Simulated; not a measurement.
# Dielectric response of LiF (110) films, part 4 of 5

How well do thin rocksalt LiF (110) films screen a perpendicular field?

Plane-wave DFT, PBE, built-in PAW (set soft_1); PAW set soft_1 (the session's first sound run).

So far. Step 14 (Response with the atoms held, 16 atoms, units 8): The induced dipole is that of a conductor 6.31 Å thick. Step 15 (Relaxing the film, 24 atoms, units 12): The gap is 6.13 eV, with the valence edge 7.20 eV and the conduction edge 1.06 eV under the upper vacuum level.

## Step 17: The relaxed film, single point, 24 atoms, units 12

The next thickness, treated alike, so that differences show the interior and the faces cancel.

File input.yaml:

```yaml
crystal:
  lattice:
    - [2.84964033, 0.0, 0.0]
    - [0.0, 4.03, 0.0]
    - [0.0, 0.0, 33.673021805]
  atoms:
    - { symbol: Li, position: [0.5, 0.5, 0.2693340291] }
    - { symbol: F, position: [0.5, 0.0, 0.2651982218] }
    - { symbol: Li, position: [0.0, 0.0, 0.3038393757] }
    - { symbol: F, position: [0.0, 0.5, 0.3061182966] }
    - { symbol: Li, position: [0.5, 0.5, 0.3510515163] }
    - { symbol: F, position: [0.5, 0.0, 0.3500811874] }
    - { symbol: Li, position: [0.0, 0.0, 0.3922046817] }
    - { symbol: F, position: [0.0, 0.5, 0.3926832377] }
    - { symbol: Li, position: [0.5, 0.5, 0.4359113845] }
    - { symbol: F, position: [0.5, 0.0, 0.4356761014] }
    - { symbol: Li, position: [0.0, 0.0, 0.4784020192] }
    - { symbol: F, position: [0.0, 0.5, 0.4785488084] }
    - { symbol: Li, position: [0.5, 0.5, 0.5215979802] }
    - { symbol: F, position: [0.5, 0.0, 0.521451191] }
    - { symbol: Li, position: [0.0, 0.0, 0.5640886148] }
    - { symbol: F, position: [0.0, 0.5, 0.564323898] }
    - { symbol: Li, position: [0.5, 0.5, 0.6077953177] }
    - { symbol: F, position: [0.5, 0.0, 0.6073167618] }
    - { symbol: Li, position: [0.0, 0.0, 0.6489484832] }
    - { symbol: F, position: [0.0, 0.5, 0.6499188138] }
    - { symbol: Li, position: [0.5, 0.5, 0.6961606241] }
    - { symbol: F, position: [0.5, 0.0, 0.6938817048] }
    - { symbol: Li, position: [0.0, 0.0, 0.7306659718] }
    - { symbol: F, position: [0.0, 0.5, 0.7348017791] }
kpoints:
  mp_grid: { grid: [10, 6, 1] }
hamiltonian:
  xc: pbe
  pseudopotentials: { kind: paw, paw: { folder: soft_1 } }
scf:
  occupations: { method: fixed }
  convergence: { dr2_threshold: 1.0e-09 }
efield:
  axis: 3
  dipole_correction: true
  ramp_position: 0.97
  ramp_width: 0.06
output:
  eigenvalues: true
  dos: { projected: true, e_range: [-7, 7] }
  write_potential: true
  write_density: true
  volumetric_format: npy
checkpoint:
  write: end12.run
  compress: false
  write_wavefunctions: false
```

Started as:

```console
$ dft run input.yaml --threads 4 --pin off --max-ram 8192MiB --backend cpu --events-out ev --progress --plain --runs-dir out
```

Numbers of over 12 decimals in the logs are rounded to 6 here.

The program printed:

```text
[...]
Crystal: 24 atoms, lattice volume = 386.703 Å³
Basis set: ecut = 420 eV, 7589 PW (Γ)
Bands: 84, of which v1, the nominal top of the filled ones, is band 60 counted from 1 (59 counted from 0)
Symmetry: 4 space group operations
k-points: 24 of 60
[...]
k-point 1: bands = [... 56 lower, -3.3544, -3.3474, -2.7006, -2.6998, 3.6812, 3.6845, 4.8730, 5.4112, ... 20 higher]
  k-point 2: bands = [... 56 lower, -3.3216, -3.3209, -2.7212, -2.7203, 4.3549, 4.3573, 5.6303, 6.1409, ... 20 higher]
  k-point 23: bands = [... 56 lower, -3.4759, -3.4747, -3.2271, -3.2263, 6.8120, 6.8120, 7.5702, 7.5704, ... 20 higher]
[key lines of the parts left out:]
SCF converged after 12 iterations
Free energy (F): -12193.035106 eV
Fermi energy:    -2.689407 eV
Dipole field:    D = -0.000012 V/Å  (p = -0.000026 e·Å, saw-weighted, corrected)
Work function:   Φ+ = 7.1983 eV   Φ− = 7.1978 eV
```

Wall time 40 s (4 threads of Arm Neoverse V1, shared host); peak memory 1.4 GiB; 2.6 min of CPU time.

Running mean over 1.425 Å of the planar mean; the ramp of the sawtooth is left out. Table of electron's electrostatic potential energy less the highest filled level by z:

```csv
z (Å),electron's electrostatic potential energy less the highest filled level (eV)
4,7.20
6,7.20
8,5.33
10,-0.827
12,-0.147
14,0.0503
16,-0.140
18,-0.103
20,-0.00189
22,0.0225
24,-1.11
26,6.63
28,7.20
30,7.20
```

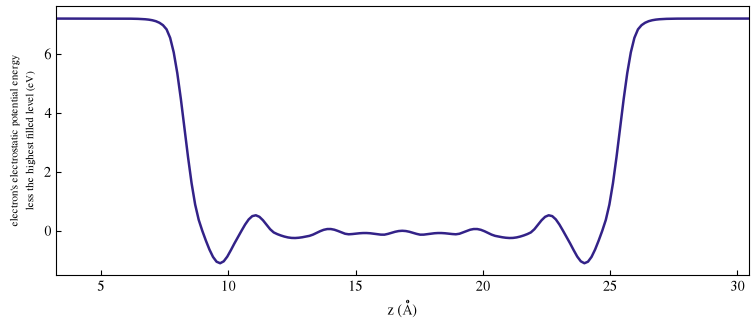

Electron's electrostatic potential energy less the highest filled level, plotted against z.

The gap is 6.13 eV, with the valence edge 7.20 eV and the conduction edge 1.06 eV under the upper vacuum level.

## Step 18: Single point, 24 atoms, units 12, field 0.1 V/Å

Edit input.yaml of step 17 so:

```diff
@@ -37,3 +37,3 @@
   occupations: { method: fixed }
-  convergence: { dr2_threshold: 1.0e-09 }
+  convergence: { dr2_threshold: 1.0e-10 }
 efield:
@@ -41,7 +41,6 @@
   dipole_correction: true
-  ramp_position: 0.97
-  ramp_width: 0.06
+  ramp_position: 0.9677
+  ramp_width: 0.0647
+  amplitude: 0.1
 output:
-  eigenvalues: true
-  dos: { projected: true, e_range: [-7, 7] }
   write_potential: true
@@ -49,5 +48 @@
   volumetric_format: npy
-checkpoint:
-  write: end12.run
-  compress: false
-  write_wavefunctions: false
```

The program printed:

```text
[...]
Crystal: 24 atoms, lattice volume = 386.703 Å³
Basis set: ecut = 420 eV, 7589 PW (Γ)
Bands: 84, of which v1, the nominal top of the filled ones, is band 60 counted from 1 (59 counted from 0)
Symmetry: 4 space group operations
k-points: 24 of 60
[...]
k-point 0: bands = [... 56 lower, -3.1213, -3.0723, -3.0363, -2.3079, 2.9154, 3.9583, 4.0879, 5.2941, ... 20 higher]
  k-point 1: bands = [... 56 lower, -3.1589, -3.0830, -3.0021, -2.3179, 3.1533, 4.1950, 4.3410, 5.5515, ... 20 higher]
  k-point 2: bands = [... 56 lower, -3.2010, -3.1042, -2.9510, -2.3377, 3.8341, 4.8639, 5.0864, 6.2630, ... 20 higher]
  k-point 23: bands = [... 56 lower, -3.5299, -3.3257, -3.0999, -2.8737, 6.4458, 7.1535, 7.5013, 7.5761, ... 20 higher]
[key lines of the parts left out:]
SCF converged after 12 iterations
Free energy (F): -12193.038049 eV
Fermi energy:    -2.307861 eV
Dipole field:    D = 0.027553 V/Å  (p = 0.058883 e·Å, saw-weighted, corrected)
```

Elapsed: 38 s, on 4 threads; peak memory 1.4 GiB.

The dipole is 0.0589 e·Å, and the gap on the mesh 5.223 eV.

## Step 19: Single point, 24 atoms, units 12, field -0.1 V/Å

Edit input.yaml of step 18 so:

```diff
@@ -43,3 +43,3 @@
   ramp_width: 0.0647
-  amplitude: 0.1
+  amplitude: -0.1
 output:
```

The program printed:

```text
[...]
Crystal: 24 atoms, lattice volume = 386.703 Å³
Basis set: ecut = 420 eV, 7589 PW (Γ)
Bands: 84, of which v1, the nominal top of the filled ones, is band 60 counted from 1 (59 counted from 0)
Symmetry: 4 space group operations
k-points: 24 of 60
[...]
k-point 0: bands = [... 56 lower, -3.1215, -3.0712, -3.0368, -2.3084, 2.9164, 3.9578, 4.0879, 5.2938, ... 20 higher]
  k-point 1: bands = [... 56 lower, -3.1591, -3.0820, -3.0026, -2.3184, 3.1543, 4.1946, 4.3410, 5.5512, ... 20 higher]
  k-point 2: bands = [... 56 lower, -3.2014, -3.1031, -2.9514, -2.3383, 3.8350, 4.8635, 5.0864, 6.2625, ... 20 higher]
  k-point 23: bands = [... 56 lower, -3.5305, -3.3255, -3.1009, -2.8743, 6.4460, 7.1538, 7.5018, 7.5761, ... 20 higher]
[key lines of the parts left out:]
SCF converged after 12 iterations
Free energy (F): -12193.038054 eV
Fermi energy:    -2.308447 eV
Dipole field:    D = -0.027577 V/Å  (p = -0.058934 e·Å, saw-weighted, corrected)
```

It took 39 s on 4 threads; peak memory 1.4 GiB; 2.5 min of CPU time.

The dipole is -0.0589 e·Å, and the gap on the mesh 5.225 eV.

## Step 20: Response with the atoms held, 24 atoms, units 12

This step: plane-wave DFT, PBE, built-in PAW (set soft_1); response to a field along the normal, atoms held; PAW set soft_1.

Local field over the applied field, running mean. From the potentials at -0.1 and 0.1 V/Å; running mean over 1.425 Å, taken twice. The local field over applied field by z:

```csv
z (Å),local field over applied field
6,0.993
8,0.728
10,0.461
12,0.485
14,0.487
16,0.486
18,0.486
20,0.487
22,0.489
24,0.453
26,0.814
28,0.997
```

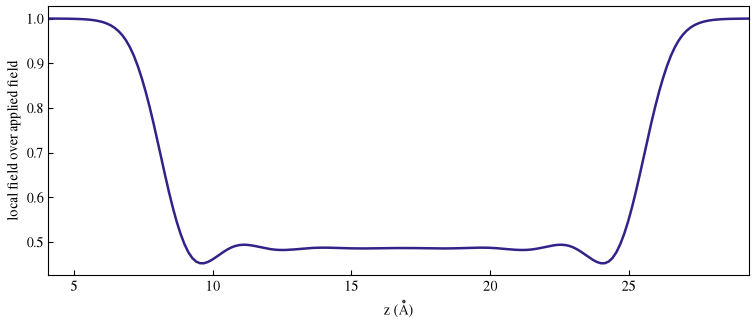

Local field over applied field against z.

The induced dipole is that of a conductor 9.28 Å thick.

## Step 21: Relaxing in the field, 24 atoms, units 12, field 0.05 V/Å

This step: plane-wave DFT, PBE, built-in PAW (set soft_1); PAW set soft_1.

The same pair of relaxations in the field for this thickness.

Edit input.yaml of step 19 so:

```diff
@@ -41,5 +41,8 @@
   dipole_correction: true
-  ramp_position: 0.9677
-  ramp_width: 0.0647
-  amplitude: -0.1
+  ramp_position: 0.97
+  ramp_width: 0.06
+  amplitude: 0.05
+relax:
+  f_tol: 0.0006
+  max_steps: 70
 output:
```

The program printed:

```text
[...]
Crystal: 24 atoms, lattice volume = 386.703 Å³
Basis set: ecut = 420 eV, 7589 PW (Γ), exchange–correlation on 40×54×480 points (8 copies of the dense FFT grid, shifted against one another)
Bands: 84, of which v1, the nominal top of the filled ones, is band 60 counted from 1 (59 counted from 0)
Symmetry: 4 space group operations
k-points: 24 of 60
[...]
- { symbol: F, position: [0.0, 0.5, 0.564265] }
    - { symbol: Li, position: [0.5, 0.5, 0.607838] }
    - { symbol: F, position: [0.5, 0.0, 0.607270] }
    - { symbol: Li, position: [0.0, 0.0, 0.649004] }
    - { symbol: F, position: [0.0, 0.5, 0.649845] }
    - { symbol: Li, position: [0.5, 0.5, 0.696187] }
    - { symbol: F, position: [0.5, 0.0, 0.693845] }
    - { symbol: Li, position: [0.0, 0.0, 0.730728] }
    - { symbol: F, position: [0.0, 0.5, 0.734714] }
[key lines of the parts left out:]
SCF converged after 5 iterations
Free energy (F): -12193.036020 eV
Fermi energy:    -2.657564 eV
Dipole field:    D = 0.024193 V/Å  (p = 0.051701 e·Å, saw-weighted, corrected)
```

Elapsed: 97 s, on 4 threads; peak memory 1.2 GiB; 6.4 min of CPU time.

Hardly anything moved in the relaxation; the energy changed by under 0.2 meV an atom.

The relaxation took 5 steps and lowered the energy by 5.6e-4 eV; the largest force on the free atoms ends at 2.3e-4 eV/Å.

The dipole is 0.0517 e·Å, and the gap on the mesh 6.012 eV.

## Step 22: Field on, atoms free, 24 atoms, units 12, field -0.05 V/Å

The opposite sign, again from the field-free geometry; the difference of the two cancels what relaxes without a field.

Edit input.yaml of step 21 so:

```diff
@@ -43,3 +43,3 @@
   ramp_width: 0.06
-  amplitude: 0.05
+  amplitude: -0.05
 relax:
```

The program printed:

```text
[...]
Crystal: 24 atoms, lattice volume = 386.703 Å³
Basis set: ecut = 420 eV, 7589 PW (Γ), exchange–correlation on 40×54×480 points (8 copies of the dense FFT grid, shifted against one another)
Bands: 84, of which v1, the nominal top of the filled ones, is band 60 counted from 1 (59 counted from 0)
Symmetry: 4 space group operations
k-points: 24 of 60
[...]
- { symbol: F, position: [0.0, 0.5, 0.564377] }
    - { symbol: Li, position: [0.5, 0.5, 0.607746] }
    - { symbol: F, position: [0.5, 0.0, 0.607358] }
    - { symbol: Li, position: [0.0, 0.0, 0.648877] }
    - { symbol: F, position: [0.0, 0.5, 0.649977] }
    - { symbol: Li, position: [0.5, 0.5, 0.696122] }
    - { symbol: F, position: [0.5, 0.0, 0.693899] }
    - { symbol: Li, position: [0.0, 0.0, 0.730583] }
    - { symbol: F, position: [0.0, 0.5, 0.734872] }
[key lines of the parts left out:]
SCF converged after 5 iterations
Free energy (F): -12193.036020 eV
Fermi energy:    -2.657212 eV
Dipole field:    D = -0.024198 V/Å  (p = -0.051712 e·Å, saw-weighted, corrected)
```

Run time: 76 s. Hardware: 4 threads; peak memory 1.2 GiB.

Hardly anything moved in the relaxation; the energy changed by under 0.2 meV an atom.

The relaxation took 4 steps and lowered the energy by 5.6e-4 eV; the largest force on the free atoms ends at 4.6e-4 eV/Å.

The dipole is -0.0517 e·Å, and the gap on the mesh 6.012 eV.

## Step 23: Response with the atoms relaxed, 24 atoms, units 12

This step: plane-wave DFT, PBE, built-in PAW (set soft_1); response to a field along the normal, atoms relaxed; PAW set soft_1.

Numbers from this step:

| Property | Result |
| --- | --- |
| equivalent conductor thickness p/(ε₀AE) | 16.29 Å |
| inner field over outer field | 0.09657 |
| local ε in the middle | 10.36 |

Local field over the applied field, running mean. From the potentials at -0.05 and 0.05 V/Å; running mean over 1.425 Å, taken twice. Table of local field over applied field by z:

```csv
z (Å),local field over applied field
5,0.999
6,0.992
7,0.870
8,0.513
9,0.164
10,0.00781
11,0.166
12,0.0950
13,0.0618
14,0.113
15,0.0874
16,0.0846
17,0.101
18,0.0806
19,0.0963
20,0.107
21,0.0562
22,0.131
23,0.134
24,0.00253
25,0.291
26,0.637
27,0.954
28,0.997
29,1.000
```

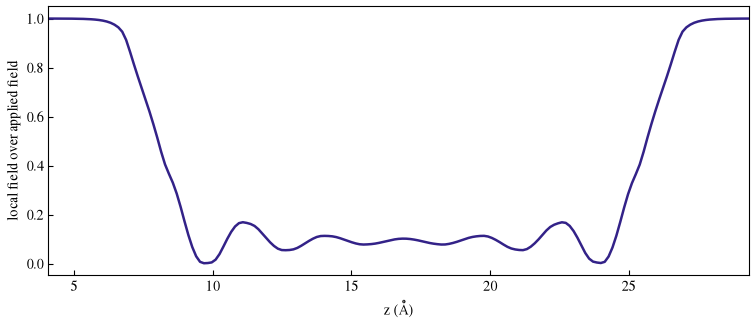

Local field over applied field against z.

The induced dipole is that of a conductor 16.29 Å thick.

## Step 24: Electronic ε from the series

This step: plane-wave DFT, PBE, built-in PAW (set soft_1); permittivity from the thickness series, atoms held; PAW set soft_1.

Each added layer adds t(1 − 1/ε) to the dipole term, so the slope against thickness gives ε without a choice of where the film ends.

Numbers from this step:

```
slope                : 0.5129
intercept of the fit : 1.169 Å
ε of the interior    : 2.053
```

The equivalent conductor thickness by distance between the outer atoms:

```csv
distance between the outer atoms (Å),equivalent conductor thickness (Å)
5.70,4.09
10.04,6.31
15.81,9.28
```

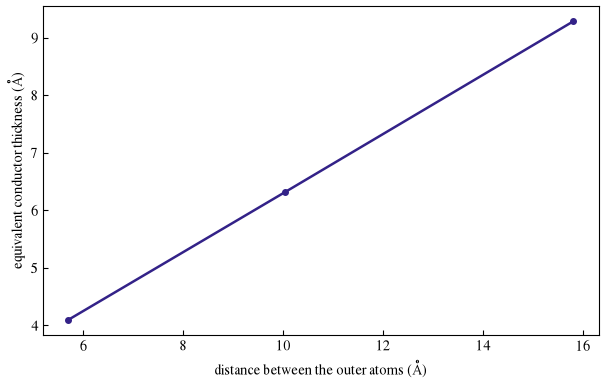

Equivalent conductor thickness, plotted against distance between the outer atoms.

By hand, from the thinnest and the thickest film: slope = (9.282 − 4.094) / (15.813 − 5.696) = 0.513, so ε = 1/(1 − 0.513) = 2.05.

## Step 25: Static ε from the series

This step: plane-wave DFT, PBE, built-in PAW (set soft_1); permittivity from the thickness series, atoms relaxed; PAW set soft_1.

The same fit for the relaxed films. The nearer its slope lies to 1, the more ε hangs on small errors.

Numbers from this step:

| Item | Value |
| --- | --- |
| slope | 0.8974 |
| intercept of the fit | 2.104 Å |
| ε of the interior | 9.748 |

Table of equivalent conductor thickness by distance between the outer atoms:

```csv
distance between the outer atoms (Å),equivalent conductor thickness (Å)
5.70,7.22
15.81,16.3
```

By hand, from the thinnest and the thickest film: slope = (16.295 − 7.217) / (15.812 − 5.697) = 0.897, so ε = 1/(1 − 0.897) = 9.75. One nm of such a film has the capacitance of 3.9/9.75 = 0.40 nm of SiO₂ (its equivalent oxide thickness).

## Step 26: The bulk crystal

This step: plane-wave DFT, PBE, built-in PAW (set soft_1); PAW set soft_1.

System of this step: rocksalt LiF. It takes space group Fm-3m (No. 225, cubic). Conventional cell: a = 4.030 Å, b = 4.030 Å, c = 4.030 Å, α = 90.00°, β = 90.00°, γ = 90.00°. Nearest to Li lie 6 F at 2.02 Å. F has 6 Li at 2.02 Å nearest. Farther neighbours and most contacts between anions are not listed.

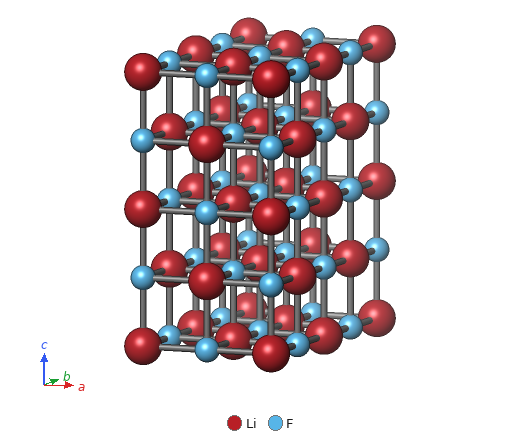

The cell of this step (lithium red, fluorine blue). 1×2×2 conventional cells are drawn. Some periodic images of atoms are drawn too.

Band edges are better read in the bulk than in a thin slab, where confinement and surface states shift them. The bulk run gives them against its mean potential.

File input.yaml:

```yaml
crystal:
  lattice:
    - [0.0, 2.015, 2.015]
    - [2.015, 0.0, 2.015]
    - [2.015, 2.015, 0.0]
  atoms:
    - { symbol: Li, position: [0.0, 0.0, 0.0] }
    - { symbol: F, position: [0.5, 0.5, 0.5] }
kpoints:
  mp_grid: { grid: [12, 12, 12] }
  band_path: { path: [VBM, CBM], npoints: 1 }
hamiltonian:
  xc: pbe
  pseudopotentials: { kind: paw, paw: { folder: soft_1 } }
scf:
  occupations: { method: fixed }
  convergence: { dr2_threshold: 1.0e-09 }
output:
  eigenvalues: true
checkpoint:
  write: bulk.run
  compress: false
  write_wavefunctions: false
```

The program printed:

```text
[...]
Crystal: 2 atoms, lattice volume = 16.363 Å³
Basis set: ecut = 420 eV, 331 PW (Γ)
Bands: 9, of which v1, the nominal top of the filled ones, is band 5 counted from 1 (4 counted from 0)
Symmetry: 48 space group operations
[...]
k-points: 72 of 1728
[...]
SCF iter   1: F=—  HF=-1016.038116 eV  |F-HF|=—  |Δ(HF+E_count)|=         —  Δρ=5.91e-2  dr2=2.99e-1  ethr=3.10e-3  ⟨swp⟩=4.0  Hψ=3563  notcnv=0  defer=131
[...]
SCF iter   7: F=-1016.173553 eV  HF=-1016.173553 eV  |F-HF|=6.93e-10  |Δ(HF+E_count)|=   2.59e-8  Δρ=2.30e-6  dr2=2.84e-10  ethr=1.00e-11  ⟨swp⟩=3.9  Hψ=2346  notcnv=0
SCF 1 converged in 7 iterations: F = -1016.173553 eV  dr2 = 2.84e-10
[...]
SCF converged after 7 iterations
Free energy (F): -1016.173553 eV
[...]
Internal energy: -1016.173553 eV  (E = F + TS)
E sigma→0 (E₀):  -1016.173553 eV
Fermi energy:    0.950303 eV
[...]
--- Band table (eV; the first three rows and the last of 72) ---
[...]
```

Elapsed: 0.67 s, on 4 threads; peak memory 0.24 GiB; 1.7 s of CPU time.

Numbers from this step:

```yaml
gap_on_the_k_mesh: 9.081 eV
gap_along_the_path: 9.080 eV
smallest_direct_gap_along_the_path: 9.082 eV
gap_the_smaller_of_path_and_mesh: 9.080 eV
```

The gap is 9.08 eV.

## Step 27: Band edges against the vacuum, levels PBE

This step: plane-wave DFT, PBE, built-in PAW (set soft_1); band edges against the vacuum, bulk levels by PBE; PAW set soft_1.

System of this step: LiF (110), 12 units. The cell holds 24 atoms: 12 Li and 12 F. Cell: a = 2.850 Å, b = 4.030 Å, c = 33.673 Å, α = 90.0°, β = 90.0°, γ = 90.0°. It derives from LiF (rocksalt LiF). Vacuum lies along c.

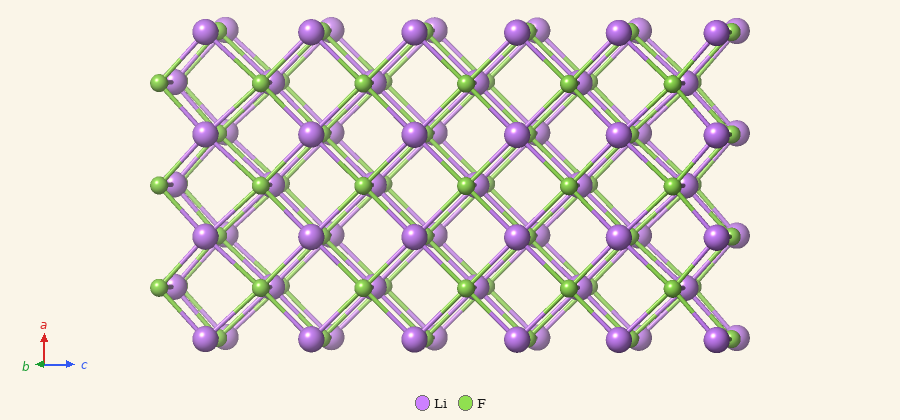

The cell of this step (lithium purple, fluorine green). 3×1×1 cells are drawn. Some periodic images of atoms are drawn too.

The averaged potential in the middle of the thickest slab ties the bulk's levels to the vacuum level.

File align.yaml:

```yaml
surface:
  bulk: { run: bulk.run }
  slab: { run: end12.run, axis: 3 }
  face: plus
  period: 1.42482
```

Started as:

```console
$ dft align-bands align.yaml -- --threads 4 --pin off
```

The program printed:

```text
plus face
ionisation energy 7.811 eV
electron affinity -1.270 eV
  bulk: levels by pbe on the potential of pbe; from 16.12 to 17.55 Å its average varies by 0.1329 eV and climbs by +0.0001; the bulk's density to 1.74 % (its layers are strained against the bulk's: take a thicker slab or side, or run the bulk at their strain)
  vacuum: slopes by 0.0001 eV/Å; line-up 7.2647 eV
  the slab's own level stands +0.612 eV from the bulk's
  of the slab's run: its band edges are its mesh's, and a band can turn off it. A run with kpoints.band_path: { path: [VBM, CBM], npoints: 1 } finds the zone's; the potential's macroscopic average varies by 0.1329 eV from 16.124 to 17.549 Å, more than 0.03 eV: the crystal is too thin there to have an interior, or the window reaches out of it, or the period is not the layers'
```

The job ended after 0.06 s (4 threads).

This step gave:

- ionisation energy: 7.811 eV
- electron affinity: -1.270 eV
- slab level shift: 0.6123 eV

Check by hand: ionisation energy less affinity, 7.81 − (-1.27) = 9.08 eV, is the bulk gap at this level.

The program warns that the averaged potential varies by 0.13 eV in the slab's middle, which these edges carry as an error.

(Part 4 of 5 ends here.)

[Logs are printed without paths, hosts, clocks, repeated set-up lines and the standing remarks that a program may print on its own settings, such as how far it seeks lower states.]

[Hosts, paths, dates, database ids (printed as entryN), source tags and the programs' standing remarks are cut or masked in the printed files.]

[Maps of the electrostatic potential energy from the program leave out the sawtooth potential of an applied field or a dipole correction, so their vacuum need not be flat; planar profiles and work functions include it.]
